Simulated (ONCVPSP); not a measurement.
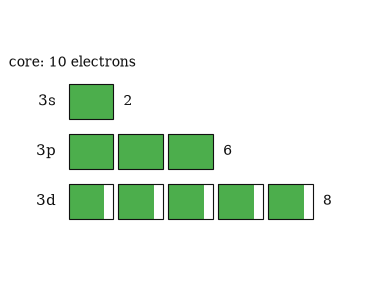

The valence shells of the reference configuration: a box for each of the 2l + 1 orbitals, shaded by the share of the shell that is filled, with the electron count at the right.

## Pseudopotential generation, with input and output: Ni

System: nickel (Ni, Z = 28), core [Ne], reference valence 3s2 3p6 3d8 (an ion of charge +2), valence charge 18.
Method: ONCV potential, LDA (Perdew-Wang 92), scalar-relativistic, made with ONCVPSP 4.0.1.

### The input
```
# ATOM AND REFERENCE CONFIGURATION
# atsym  z   nc   nv     iexc    psfile
  Ni 28.00    3    3  -001012      upf
#
#   n    l    f
    1    0    2.00
    2    0    2.00
    2    1    6.00
    3    0    2.00
    3    1    6.00
    3    2    8.00
#
# PSEUDOPOTENTIAL AND OPTIMIZATION
# lmax
    3
#
#   l,   rc,      ep,       ncon, nbas, qcut
    0    0.85    0.00    3    7    7.10
    1    1.05    0.00    4    7   14.10
    2    1.40    0.00    3    8   11.50
    3    1.50    0.09    4    8    8.20
#
# LOCAL POTENTIAL
# lloc, lpopt,  rc(5),   dvloc0
    4    4    0.75    0.00
#
# VANDERBILT-KLEINMAN-BYLANDER PROJECTORs
# l, nproj, debl
    0    3    1.90
    1    2    3.90
    2    2    3.00
    3    3    4.00
#
# MODEL CORE CHARGE
# icmod, fcfact, rcfact
    3    5.50    1.05
#
# LOG DERIVATIVE ANALYSIS
# epsh1, epsh2, depsh
   -6.00    5.00    0.04
#
# OUTPUT GRID
# rlmax, drl
    6.00    0.01
#
# TEST CONFIGURATIONS
# ncnf
    4
# nvcnf
#   n    l    f
    4
    3    0    2.00
    3    1    6.00
    3    2    8.00
    4    0    2.00
#
    4
    3    0    2.00
    3    1    6.00
    3    2    8.00
    4    0    1.00
#
    3
    3    0    2.00
    3    1    6.00
    3    2    7.00
#
    4
    3    0    2.00
    3    1    6.00
    3    2    9.00
    4    0    1.00
#
```

Command:
```bash
oncvpsp.x < Ni.dat > Ni.out
```

### The program's output (extracts)
```
ONCVPSP  (Optimized Norm-Conservinng Vanderbilt PSeudopotential)
scalar-relativistic version 4.0.1

#   n    l    f        energy (Ha)
    1    0    2.00    -3.0189807E+02
    2    0    2.00    -3.6722705E+01
    2    1    6.00    -3.1738337E+01
    3    0    2.00    -4.7876358E+00
    3    1    6.00    -3.3462069E+00
    3    2    8.00    -1.0550825E+00

Reference configufation results
  iterations    26
  all-electron total energy (Ha)   -1.51705871D+03

Begin loop to  construct optimized pseudo wave functions
and semi-local pseudopoentials for all angular momenta

WARNING wellstate: negative energy specified for n= 4 l=  0
WARNING scattering state with energy  0.25000000
WARNING will be used for the first projector

   Wellstate for l =  0  n =  5
     eigenvalue =   0.2500
     asymptotic potential =   0.7500
     half-point radius =  3.1713

   Wellstate for l =  0  n =  6
     eigenvalue =   2.1500
     asymptotic potential =   2.6500
     half-point radius =  2.9882

Calculating optimized projector #   1

 for l=   0

    Fraction of norm inside rc  0.694923
    Optimizing pswf for qcut=   7.12 a_B^-1,  ecut=  25.37 Ha
    Residual kinetic energy error=  2.65D-02 Ha

    Energy error per electron        Cutoff
         Ha          eV             Ha
         0.01000     0.27211       59.69
         0.00100     0.02721      197.00

Calculating optimized projector #   2

 for l=   0

    Fraction of norm inside rc  0.019485
    Optimizing pswf for qcut=   7.12 a_B^-1,  ecut=  25.37 Ha
    Residual kinetic energy error=  3.29D-03 Ha

    Energy error per electron        Cutoff
         Ha          eV             Ha
         0.01000     0.27211       10.08
         0.00100     0.02721       34.02
         0.00010     0.00272      117.13
         0.00001     0.00027      266.71

Calculating optimized projector #   3

 for l=   0

    Fraction of norm inside rc  0.016153
    Optimizing pswf for qcut=   7.12 a_B^-1,  ecut=  25.37 Ha
    Residual kinetic energy error=  4.74D-03 Ha

    Energy error per electron        Cutoff
         Ha          eV             Ha
         0.01000     0.27211       17.60
         0.00100     0.02721       36.30
         0.00010     0.00272      116.27
         0.00001     0.00027      261.77

   Wellstate for l =  1  n =  5
     eigenvalue =   0.5538
     asymptotic potential =   1.0538
     half-point radius =  3.3032

Calculating optimized projector #   1

 for l=   1

    Fraction of norm inside rc  0.820614
    Optimizing pswf for qcut=  14.11 a_B^-1,  ecut=  99.48 Ha
    Residual kinetic energy error=  7.64D-08 Ha

    Energy error per electron        Cutoff
         Ha          eV             Ha
         0.01000     0.27211       32.52
         0.00100     0.02721       41.13
         0.00010     0.00272       48.36
         0.00001     0.00027       54.93

Calculating optimized projector #   2

 for l=   1

    Fraction of norm inside rc  0.025369
    Optimizing pswf for qcut=  14.11 a_B^-1,  ecut=  99.48 Ha
    Residual kinetic energy error=  3.00D-08 Ha

    Energy error per electron        Cutoff
         Ha          eV             Ha
         0.01000     0.27211       23.31
         0.00100     0.02721       32.95
         0.00010     0.00272       41.12
         0.00001     0.00027       50.30

   Wellstate for l =  2  n =  5
     eigenvalue =   1.9449
     asymptotic potential =   2.4449
     half-point radius =  2.7713

Calculating optimized projector #   1

 for l=   2

    Fraction of norm inside rc  0.822855
    Optimizing pswf for qcut=  11.51 a_B^-1,  ecut=  66.26 Ha
    Residual kinetic energy error=  1.18D-06 Ha

    Energy error per electron        Cutoff
         Ha          eV             Ha
         0.01000     0.27211       42.97
         0.00100     0.02721       50.77
         0.00010     0.00272       56.73
         0.00001     0.00027       61.77

Calculating optimized projector #   2

 for l=   2

    Fraction of norm inside rc  0.077043
    Optimizing pswf for qcut=  11.51 a_B^-1,  ecut=  66.26 Ha
    Residual kinetic energy error=  3.95D-06 Ha

    Energy error per electron        Cutoff
         Ha          eV             Ha
         0.01000     0.27211       41.89
         0.00100     0.02721       51.23
         0.00010     0.00272       58.12
         0.00001     0.00027       63.98

   Wellstate for l =  3  n =  4
     eigenvalue =   0.0900
     asymptotic potential =   0.5900
     half-point radius =  5.6212

   Wellstate for l =  3  n =  6
     eigenvalue =   4.0900
     asymptotic potential =   4.5900
     half-point radius =  3.0527

   Wellstate for l =  3  n =  7
     eigenvalue =   8.0900
     asymptotic potential =   8.5900
     half-point radius =  2.7510

Calculating optimized projector #   1

 for l=   3

    Fraction of norm inside rc  0.005350
    Optimizing pswf for qcut=   8.21 a_B^-1,  ecut=  33.70 Ha
    Residual kinetic energy error=  5.09D-07 Ha

    Energy error per electron        Cutoff
         Ha          eV             Ha
         0.01000     0.27211        2.88
         0.00100     0.02721        7.92
         0.00010     0.00272       17.07
         0.00001     0.00027       25.10

Calculating optimized projector #   2

 for l=   3

    Fraction of norm inside rc  0.120532
    Optimizing pswf for qcut=   8.21 a_B^-1,  ecut=  33.70 Ha
    Residual kinetic energy error=  6.09D-04 Ha

    Energy error per electron        Cutoff
         Ha          eV             Ha
         0.01000     0.27211       23.57
         0.00100     0.02721       32.03
         0.00010     0.00272       56.92
         0.00001     0.00027      136.14

Calculating optimized projector #   3

 for l=   3

    Fraction of norm inside rc  0.077579
    Optimizing pswf for qcut=   8.21 a_B^-1,  ecut=  33.70 Ha
    Residual kinetic energy error=  8.08D-03 Ha

    Energy error per electron        Cutoff
         Ha          eV             Ha
         0.01000     0.27211       32.81
         0.00100     0.02721       41.12
         0.00010     0.00272       71.93
         0.00001     0.00027      143.66

Construct Vanderbilt / Kleinmman-Bylander projectors

B matrix Hermiticity error, ll=   0
   1   2   -5.4272E-04
   1   3    7.3941E-04
   2   3    4.7107E-05

  Orthonormal projector coefficients -2.0262E+03  2.1267E+01  7.5652E+00

B matrix Hermiticity error, ll=   1
   1   2   -3.8970E-04

  Orthonormal projector coefficients  5.2356E+00  1.4138E+00

B matrix Hermiticity error, ll=   2
   1   2   -2.5799E-04

  Orthonormal projector coefficients -5.9621E+00 -2.5447E+00

B matrix Hermiticity error, ll=   3
   1   2   -2.2303E-05
   1   3    2.0267E-05
   2   3    1.4070E-04

  Orthonormal projector coefficients  6.3789E+00 -5.1563E+00 -2.9138E+00

Model core correction analysis
  based on d2Exc/dn_idn_j

d2excae - all-electron derivatives

   -4.118158D-02   -3.862502D-02   -2.983349D-02
   -3.862514D-02   -3.717863D-02   -2.931945D-02
   -2.983376D-02   -2.931960D-02   -2.757798D-02

d2excps - pseudofunction derivatives with no core correction

   -4.705076D-02   -4.242753D-02   -3.159152D-02
   -4.242796D-02   -4.067879D-02   -3.194964D-02
   -3.159177D-02   -3.194980D-02   -2.974437D-02

rms 2nd derivative error    3.338815E-03

rmatch, rhocmatch    0.3802   54.5444

Teter function model core charge with specified parameters

d2excps - pseudofunction derivatives with core correction

   -4.164528D-02   -3.984836D-02   -3.097586D-02
   -3.984840D-02   -3.911295D-02   -3.151169D-02
   -3.097600D-02   -3.151181D-02   -2.960076D-02

rms 2nd derivative error    1.607710E-03

Pseudoatom total energy -165.278276

Diagnostic tests using Vanderbilt-Kleinman-Bylander pseudopotentials
  1 or more projectors used as specified by nproj input data

   l    rcore       rmatch      e in        delta e   norm test  slope test

   0   0.8526587   0.8785473  -4.7876358   0.0004761   1.0002444   1.0004733
   0   0.8526587   0.8785473   0.2500000   0.0000912   1.0007005   1.0007005
   0   0.8526587   0.8785473   2.1500000  -0.0001187   1.0007879   1.0007879

   1   1.0512465   1.0831647  -3.3462069  -0.0000095   1.0001876   1.0002191
   1   1.0512465   1.0831647   0.5537931   0.0000828   1.0004609   1.0004609

   2   1.4009017   1.4434361  -1.0550825  -0.0000245   1.0000947   1.0000863
   2   1.4009017   1.4434361   1.9449175  -0.0000411   1.0002172   1.0002172

   3   1.5051626   1.5508626   0.0900000   0.0000447   1.0000707   1.0000707
   3   1.5051626   1.5508626   4.0900000   0.0000699   1.0001968   1.0001968
   3   1.5051626   1.5508626   8.0900000   0.0002138   1.0002969   1.0002969

 Testing for bound ghosts
   n   l    E NL Schr. Eq   E Basis Diag.   E Cutoff

       0                    -1850.111842    360.55  WARNING - GHOST(-)
   1   0       -4.787160       -4.786709    360.55

   2   1       -3.346216       -3.346015    201.69

   3   2       -1.055107       -1.054153    175.71

   4   3       -0.133604        0.332532    215.92

 Testing for highly-localized positive-energy ghosts
       l    <radius>/rc     E Basis Diag.   E Cutoff

       0        0.948696       63.485788    360.55  WARNING - GHOST(+)

       0        0.978935      230.303821    360.55  WARNING - GHOST(+)

Test configuration 0

   n   l     f        eae           eps        diff
   1   0  2.0000 -301.89807023
   2   0  2.0000  -36.72270517
   2   1  6.0000  -31.73833666
   3   0  2.0000   -4.78763583   -4.78715975    4.76D-04
   3   1  6.0000   -3.34620687   -3.34621636   -9.49D-06
   3   2  8.0000   -1.05508246   -1.05510699   -2.45D-05

    Total energies and differences
      AE_ref= -1.51705871D+03  AE_tst= -1.51705871D+03  dif=  0.00D+00
      PS_ref= -1.65278276D+02  PS_tst= -1.65278276D+02  dif= -1.22D-12
      PSP excitation error=  1.22D-12

Test configuration 1

   n   l     f        eae           eps        diff
   1   0  2.0000 -301.16499621
   2   0  2.0000  -36.00806778
   2   1  6.0000  -31.02210308
   3   0  2.0000   -4.06083458   -4.05959660    1.24D-03
   3   1  6.0000   -2.61874951   -2.61868645    6.31D-05
   3   2  8.0000   -0.33590010   -0.33493968    9.60D-04
   4   0  2.0000   -0.21533508   -0.21552435   -1.89D-04

    Total energies and differences
      AE_ref= -1.51705871D+03  AE_tst= -1.51806003D+03  dif= -1.00D+00
      PS_ref= -1.65278276D+02  PS_tst= -1.66279940D+02  dif= -1.00D+00
      PSP excitation error=  3.44D-04

Test configuration 2

   n   l     f        eae           eps        diff
   1   0  2.0000 -301.50453291
   2   0  2.0000  -36.34041251
   2   1  6.0000  -31.35507187
   3   0  2.0000   -4.39856387   -4.39754851    1.02D-03
   3   1  6.0000   -2.95686622   -2.95676892    9.73D-05
   3   2  8.0000   -0.67117590   -0.67059658    5.79D-04
   4   0  1.0000   -0.49632983   -0.49647351   -1.44D-04

    Total energies and differences
      AE_ref= -1.51705871D+03  AE_tst= -1.51770746D+03  dif= -6.49D-01
      PS_ref= -1.65278276D+02  PS_tst= -1.65927151D+02  dif= -6.49D-01
      PSP excitation error=  1.33D-04

Test configuration 3

   n   l     f        eae           eps        diff
   1   0  2.0000 -302.64992471
   2   0  2.0000  -37.49529491
   2   1  6.0000  -32.50886414
   3   0  2.0000   -5.51529643   -5.51342218    1.87D-03
   3   1  6.0000   -4.06588002   -4.06486836    1.01D-03
   3   2  7.0000   -1.74158158   -1.73630487    5.28D-03

    Total energies and differences
      AE_ref= -1.51705871D+03  AE_tst= -1.51566947D+03  dif=  1.39D+00
      PS_ref= -1.65278276D+02  PS_tst= -1.63890982D+02  dif=  1.39D+00
      PSP excitation error=  1.95D-03

Test configuration 4

   n   l     f        eae           eps        diff
   1   0  2.0000 -300.98234218
   2   0  2.0000  -35.80409341
   2   1  6.0000  -30.82032329
   3   0  2.0000   -3.87621549   -3.87547852    7.37D-04
   3   1  6.0000   -2.43874729   -2.43840739    3.40D-04
   3   2  9.0000   -0.18076388   -0.18099972   -2.36D-04
   4   0  1.0000   -0.17384203   -0.17366885    1.73D-04

    Total energies and differences
      AE_ref= -1.51705871D+03  AE_tst= -1.51812024D+03  dif= -1.06D+00
      PS_ref= -1.65278276D+02  PS_tst= -1.66339937D+02  dif= -1.06D+00
      PSP excitation error=  1.37D-04
```

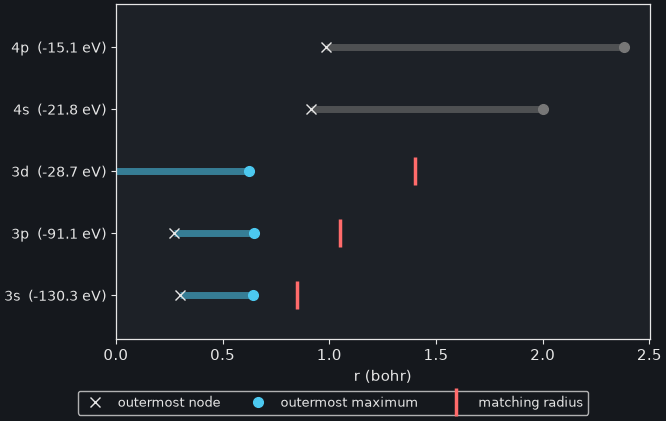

Outer shells of the all-electron reference atom: each bar runs from the outermost node (or the nucleus) to the outermost maximum of u(r); the tick is the radius chosen for the pseudo-wave. Shells without a tick have no pseudo-wave of their own. Levels, nodes and maxima are from ld1.x, scalar-relativistic.

- Radii against the shells: 3s: 0.85 bohr, outside the maximum; 3p: 1.05 bohr, outside the maximum; 3d: 1.40 bohr, outside the maximum.

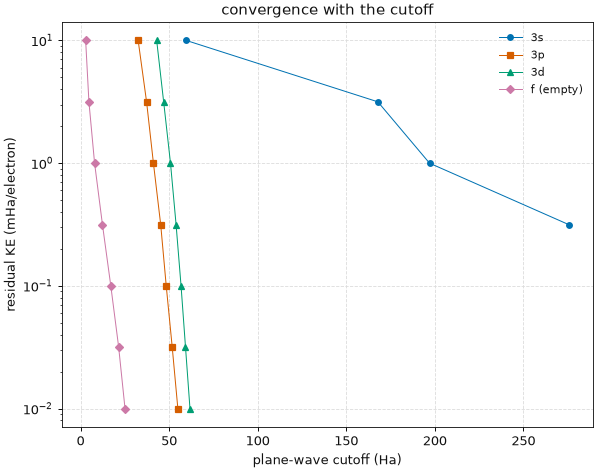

Residual kinetic energy of the pseudo-waves (the first of each channel, and further valence shells) beyond the plane-wave cutoff, as the generator prints it.

- Cutoffs for the occupied states: 197 Ha for 1 mHa and more than the generator's table reaches for 0.1 mHa per electron. The first is set by 3s.
- Cutoffs for 1 mHa per electron: 3s: 197 Ha; 3d: 51 Ha; 3p: 41 Ha; f (empty): 7.9 Ha.
- Hardest wave at 1 mHa per electron: 3s, with rc = 0.85 bohr and qcut = 7.1 1/bohr. The optimisation minimises, but can't always remove, the kinetic energy above qcut²/2 = 25.2 Ha, and a larger rc would as a rule soften the wave at some cost in transferability. The potential isn't sound: its ghost test gives GHOST(-) flagged for s at -50344.1 eV; no localised positive-energy state flagged (flags above 300 eV left out).

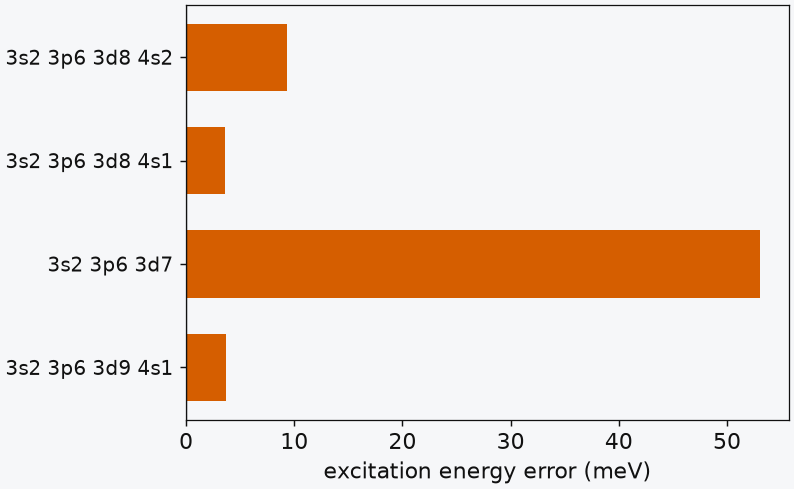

Errors, all-electron minus pseudo, of the energies of valence configurations relative to the unpolarised reference 3s2 3p6 3d8.

- Worst configuration: 3s2 3p6 3d7 (charge +3): the error is +53 meV on an all-electron energy of +37.80 eV relative to the reference, or 0.14 %.
- Configurations within 10 meV and within 50 meV: 3 and 3 of 4.
- Errors in meV: 3s2 3p6 3d8 4s2: +9.4; 3s2 3p6 3d8 4s1: +3.6; 3s2 3p6 3d7: +53; 3s2 3p6 3d9 4s1: +3.7.

### Results in brief

- outcome: generated, with a ghost state
- cutoffs needed: 197 Ha and more than the generator's table reaches (the cutoffs at which the residual kinetic energy of the hardest occupied pseudo-wave falls to 1 and 0.1 mHa per electron)
- ghost test: GHOST(-) flagged for s at -50344.1 eV; no localised positive-energy state flagged (flags above 300 eV left out)
- largest excitation error: +53 meV (all-electron minus pseudo) for 3s2 3p6 3d7, out of 4 test configurations
- rms error of d²Exc/dni dnj: 3.34 mHa without and 1.61 mHa with the model core
- range over which the phases arctan(r R′/R) at the test radius agree within 0.05 rad (a looser test near the poles than one of phase shifts): s: over the whole range computed; p: over the whole range computed; d: over the whole range computed; f: over the whole range computed
- hardware: 1 CPU thread, shared host
- wall time: 7 s

### Notes

The potential has a bound ghost state, so it can't be used as it stands. Warnings of the program, in the generation or the tests: wellstate: negative energy specified for n= 4 l= 0.
